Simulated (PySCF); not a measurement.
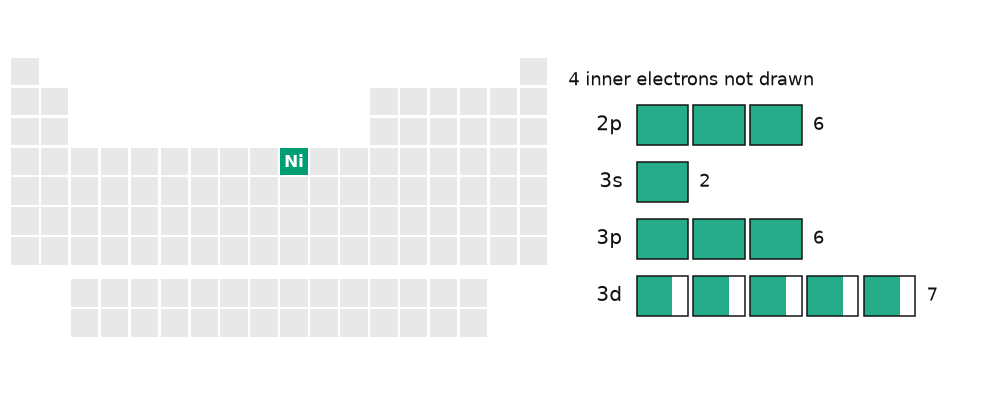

Left, the place of nickel in the periodic table; right, the outer shells of the nominal configuration: a box for each of the 2l + 1 orbitals, shaded by the share of the shell that is filled, with the electron count at the right.

Run report: Ni³⁺, atomic calculation

System: Ni³⁺, configuration 1s2 2s2 2p6 3s2 3p6 3d7, multiplicity 4.
Method: unrestricted HF, STO-3G, non-relativistic, point nucleus (PySCF).

**Input file**
```python
from pyscf import gto, scf, dft, mp, cc
import basis_set_exchange as bse
mol = gto.M(atom="Ni 0 0 0", charge=3, spin=3, symmetry="D2h",
            basis=gto.basis.parse(bse.get_basis("STO-3G", elements=["Ni"], fmt="nwchem")))
mf = scf.UHF(mol)
mf.irrep_nelec = {'Ag': (5, 4), 'B1g': (1, 1), 'B2g': (1, 0), 'B3g': (1, 0), 'B1u': (2, 2), 'B2u': (2, 2), 'B3u': (2, 2)}
mf.kernel()
```

The script is an equivalent of what the driver set up; the driver started from orbitals of its own, so the log can be shorter than this script's would be, and it computed the properties (radii, ⟨L²⟩, response) afterwards. It held the occupations shell by shell, which the script's counts by irreducible representation don't always enforce.

Hardware: 1 CPU thread, shared host.

**Output (extracts)**
```
damping factor = 0
level_shift factor = 0
DIIS = <class 'pyscf.scf.diis.CDIIS'>
diis_start_cycle = 1
diis_space = 10
diis_damp = 0
SCF conv_tol = 1e-09
SCF conv_tol_grad = None
number electrons alpha = 14  beta = 11
cycle= 1 E= -1488.55928614553  delta_E= 2.27e-13  |g|= 5.97e-09  |ddm|= 2.45e-08
converged SCF energy = -1488.55928614553  <S^2> = 3.7504539  2S+1 = 4.0002269
```

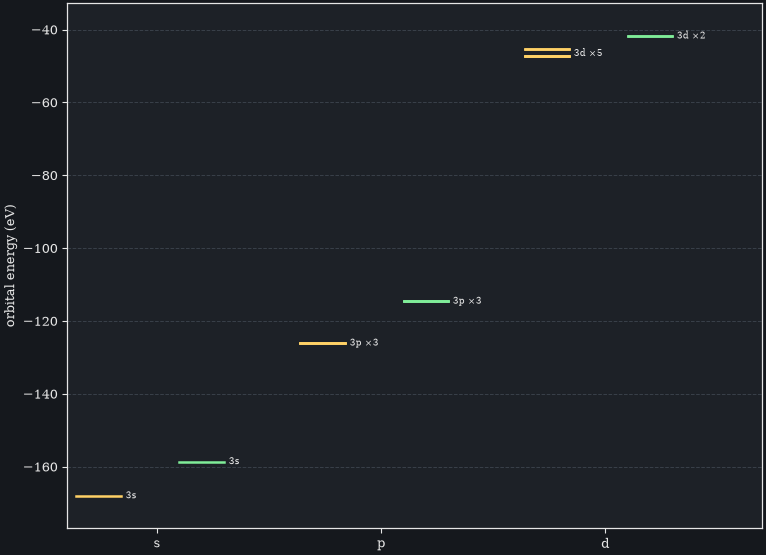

Orbital energies of the mean field, from the top down to −168.0 eV, by angular momentum, α spin at the left of each column and β at the right; ×n counts the orbitals under one label. The highest filled orbital is 3d β at −41.6 eV, the lowest empty one s α at −24.7 eV.

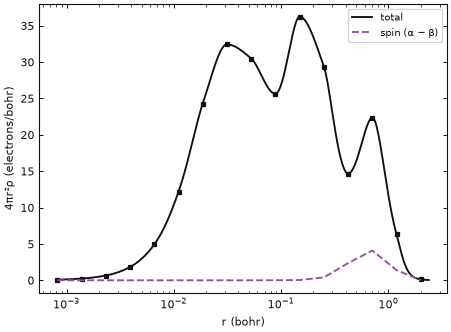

Spherically averaged radial density 4πr²ρ of the mean field and its spin part; markers are the stored points, which are sparse, and the line is a monotone interpolation between them. The largest stored value is 36.2 electrons/bohr at r = 0.15 bohr. Root-mean-square radii of the shells: 1s 0.0640, 2p 0.241, 2s 0.263, 3s 0.816, 3p 0.835, 3d 0.861 bohr.

**Key numbers**

```tsv
quantity	value
outcome	converged
total energy	−1488.5593 hartree
kinetic energy	1483.7188 hartree
−E/T (1 by the virial theorem at the basis-set limit)	1.0033
⟨S²⟩	3.750
⟨L²⟩	12.00
SCF iterations	1
```
